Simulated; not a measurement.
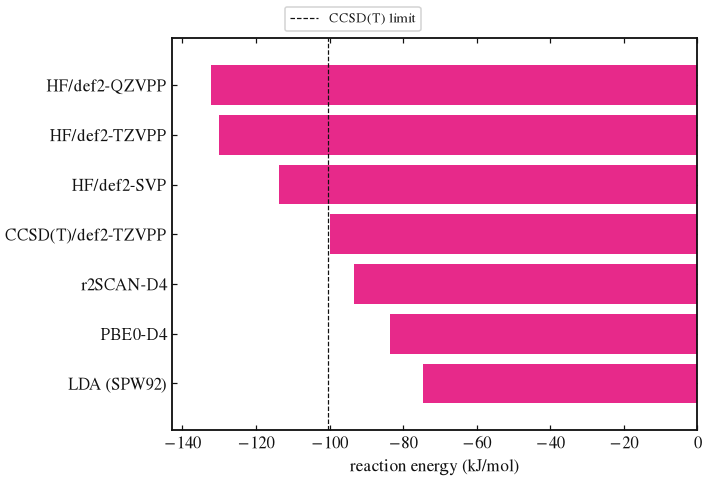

Electronic reaction energy of CH₉BSi₂ (CB([SiH3])[SiH3]) + BH₂O₂Cl (OB(O)Cl) → BSiH₄O₂Cl (OB(Cl)O[SiH3]) + CH₇BSi (CB[SiH3]) (SMILES in brackets) at several levels (functionals in def2-TZVPP unless a basis is named), isolated molecules at PBE0-D4 triple-zeta geometries, minima by their frequencies, no zero-point or thermal terms. The line is frozen-core CCSD(T) at the basis limit (MP2 extrapolated from triple and quadruple zeta, plus CCSD(T) less MP2 in a smaller set). The distance of HF/def2-SVP and CCSD(T)/def2-TZVPP to the limit includes basis error.

What range do the values span, the line included?

From −132.3 kJ/mol (HF/def2-QZVPP) to −74.5 kJ/mol (LDA (SPW92)).

What do zero-point energy and temperature add?

Zero-point change −2.8 kJ/mol; at 298.15 K and 1 bar the CCSD(T) limit plus thermal terms gives an enthalpy of reaction of −103.4 and a free energy of −103.8 kJ/mol (harmonic PBE0-D4 modes, ideal gas).

Caveats: one conformer of each flexible molecule.
